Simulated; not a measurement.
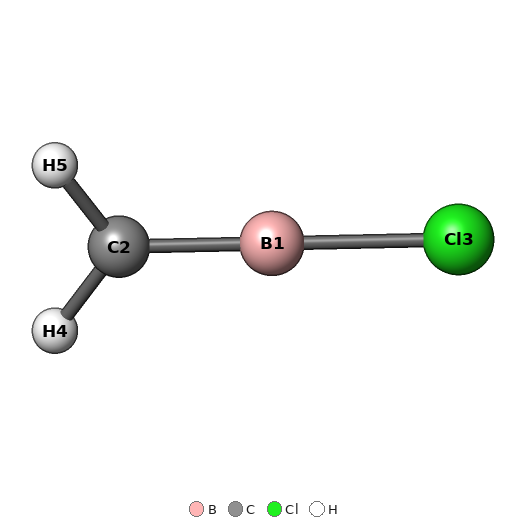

Sticks follow a distance rule. Harmonic vibrations computed with RKS PBE0-D4/def2-TZVP at a stationary point of the same level.

Is this a minimum or a saddle point?

Answer. A minimum: no imaginary frequency, and the lowest mode lies at 272 cm⁻¹.

How many vibrational modes are there, and where do they lie?

Answer. 9 modes: 272, 329, 676, 677, 708, 1313, 1669, 3169, 3244 cm⁻¹.

Cost: the PBE0-D4/def2-TZVP vibrational analysis behind this (5 atoms in its input) took 15 s on 4 threads of Arm Neoverse V1. The host was shared, and the program was a development build.
